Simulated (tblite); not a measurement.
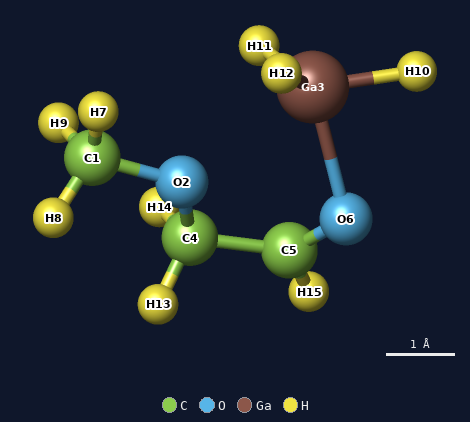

The structure as given in the input (ball-and-stick view, seen at a tilt; atoms are numbered from 1 in the order of the input). Sticks mark near contacts. Bond lengths as drawn: C–C 1.50 Å, C–H 1.09 to 1.10 Å, C–O 1.21 to 1.41 Å, Ga–H 1.54 to 1.57 Å and Ga–O 2.09 Å.

Run report: C3H9GaO2, relaxed scan

- system: C3H9GaO2
- method: GFN2-xTB relaxed scan under a harmonic restraint, gas phase (tblite 0.8.0)

Input
```
{"job": {"xc": "GFN2-xTB", "basis": "xTB", "coordinate": [["t", [3, 0, 2, 1], 0.3333333333333333], ["t", [0, 2, 3, 1], 0.3333333333333333], ["t", [2, 3, 0, 1], 0.3333333333333333]], "kind": "drive"}, "charge": 0, "multiplicity": 1}
C      0.842926     1.715301     0.463351
O      0.264667     0.428941     0.428440
Ga     1.050919    -1.486323    -0.753194
C     -1.124565     0.406030     0.305519
C     -1.516344    -1.035649     0.204130
O     -0.704700    -1.931818     0.292936
H      1.918923     1.556763     0.500192
H      0.512816     2.259970     1.354821
H      0.591324     2.287332    -0.435325
H      0.935879    -2.993825    -1.166844
H      0.597712    -0.590680    -1.954596
H      2.305308    -1.154518     0.075342
H     -1.618144     0.856464     1.183176
H     -1.472726     0.936306    -0.596440
H     -2.588409    -1.246306     0.076580
```

The first line tells a small driver script what to run in tblite; the rest is the geometry in Å.

Machine: 1 CPU thread, shared host.

Command:
```bash
OMP_NUM_THREADS=1 python <driver script> task.json out
```

Output
```
point  coordinate     E/eV
  0    -17.000     -552.79488
  1    -11.400     -552.79005
  2     -5.900     -552.78106
  3     -0.300     -552.77284
  4      5.200     -552.75969
  5     10.800     -552.74615
  6     16.500     -552.73314
  7     22.400     -552.72920
```

Results in brief

- outcome: converged
- wall time: 1.6 s
- peak memory: 0.19 GiB

Hardware used: one thread of Intel Xeon at 2.8 GHz. The machine was shared with other jobs.
